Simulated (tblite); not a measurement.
## Saddle-point search, with input and output: C$_{2}$H$_{4}$ClOS (charge −1)

- system: C$_{2}$H$_{4}$ClOS, charge −1
- method: GFN2-xTB saddle search (eigenvector following) and harmonic vibrations, gas phase (tblite 0.8.0)

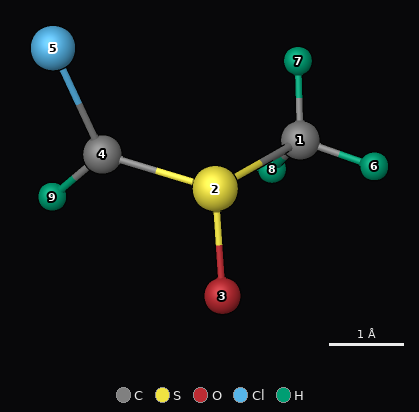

**Figure 1.** The input geometry (ball-and-stick view, seen at a tilt; atoms are numbered from 1 in the order of the input).

Results in brief

| quantity | value |
| --- | --- |
| outcome | converged |
| total energy | −498.4043 eV |
| point group | C1 |
| hardware | 1 CPU thread, shared host |
| wall time | 1.1 s |
| peak memory | 0.19 GiB |

Input file
```
{"job": {"xc": "GFN2-xTB", "basis": "xTB", "kind": "saddle"}, "charge": -1, "multiplicity": 1}
C     -1.258429     0.537387    -0.108940
S      0.375711    -0.240868    -0.882504
O     -0.127230    -1.620656    -1.153276
C      1.437423    -0.362638     0.403666
Cl     2.650581     0.884665     0.606222
H     -2.033934     0.552120    -0.867826
H     -1.027622     1.544182     0.223590
H     -1.556489    -0.087721     0.724971
H      1.539989    -1.206471     1.054096
```

The first line tells a small driver script what to run in tblite; the rest is the geometry in Å.

Command:
```bash
OMP_NUM_THREADS=1 python <driver script> task.json out
```

Output
```
step      E/eV     max force
  0    -498.40369   0.0467
  1    -498.40431   0.0122
  2    -498.40432   0.0010
lowest wavenumbers (cm-1): -587.2 102.2 113.5 175.3 260.8 315.1
```

Trajectory as extended XYZ (Å, eV, eV/Å), 3 frames, from step=0 to step=2
```
9
Properties=species:S:1:pos:R:3:forces:R:3 step=0 energy=-498.40369
C    -1.2584    0.5374   -0.1089   -0.0060  -0.0050   0.0080
S     0.3757   -0.2409   -0.8825   -0.0070   0.0070  -0.0150
O    -0.1272   -1.6207   -1.1533    0.0190  -0.0010   0.0180
C     1.4374   -0.3626    0.4037   -0.0450   0.0040   0.0120
Cl    2.6506    0.8847    0.6062    0.0000   0.0040  -0.0050
H    -2.0339    0.5521   -0.8678    0.0180  -0.0040  -0.0250
H    -1.0276    1.5442    0.2236    0.0110   0.0040   0.0090
H    -1.5565   -0.0877    0.7250   -0.0010   0.0050   0.0200
H     1.5400   -1.2065    1.0541    0.0090  -0.0130  -0.0220
9
Properties=species:S:1:pos:R:3:forces:R:3 step=1 energy=-498.40431
C    -1.2595    0.5402   -0.1074   -0.0040   0.0010   0.0000
S     0.3701   -0.2515   -0.8814   -0.0030  -0.0070   0.0010
O    -0.1275   -1.6368   -1.1307    0.0030   0.0050   0.0000
C     1.4443   -0.3694    0.3932    0.0050   0.0070   0.0020
Cl    2.6248    0.9065    0.6165   -0.0070  -0.0100  -0.0010
H    -2.0232    0.5720   -0.8780    0.0060  -0.0010   0.0060
H    -1.0135    1.5412    0.2330   -0.0020  -0.0050  -0.0010
H    -1.5763   -0.0837    0.7210    0.0010   0.0040  -0.0040
H     1.5607   -1.2186    1.0339    0.0000   0.0050  -0.0030
9
Properties=species:S:1:pos:R:3:forces:R:3 step=2 energy=-498.40432
C    -1.2595    0.5400   -0.1073    0.0000   0.0000   0.0000
S     0.3701   -0.2512   -0.8815    0.0000   0.0000   0.0000
O    -0.1272   -1.6364   -1.1314    0.0000   0.0000   0.0000
C     1.4442   -0.3688    0.3931    0.0000   0.0000  -0.0010
Cl    2.6257    0.9053    0.6159    0.0000   0.0010   0.0000
H    -2.0230    0.5715   -0.8777    0.0000   0.0000   0.0000
H    -1.0137    1.5408    0.2332    0.0000   0.0000   0.0000
H    -1.5760   -0.0839    0.7210    0.0000   0.0000   0.0000
H     1.5594   -1.2173    1.0348    0.0000  -0.0010   0.0000
```

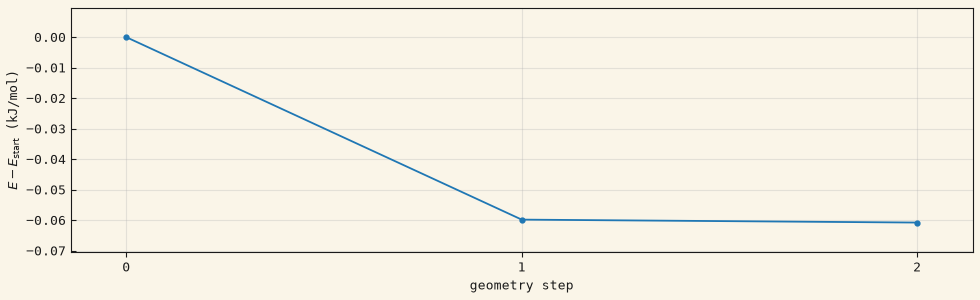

**Figure 2.** Progress of the saddle-point search, step by step (steps are counted from 0).

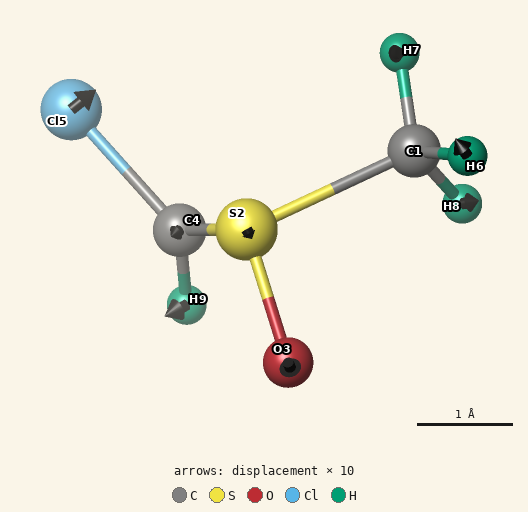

**Figure 3.** The starting structure with the displacements as black arrows, magnified 10 times (ball-and-stick view, seen at a tilt). The two geometries are laid on each other by the best rigid fit. After 2 geometry steps the energy has fallen by 0.06 kJ/mol. The largest force component goes from 0.045 to 0.001 eV/Å. The largest move after the best rigid fit is that of Cl5, 0.034 Å. Largest moves by element: Cl 0.034 Å, H 0.029 Å, O 0.027 Å, C 0.014 Å, S 0.012 Å. (Atoms are counted from 1 in the order of the input.)

Hardware used: one thread of AMD EPYC 7B13. The machine was shared with other jobs.
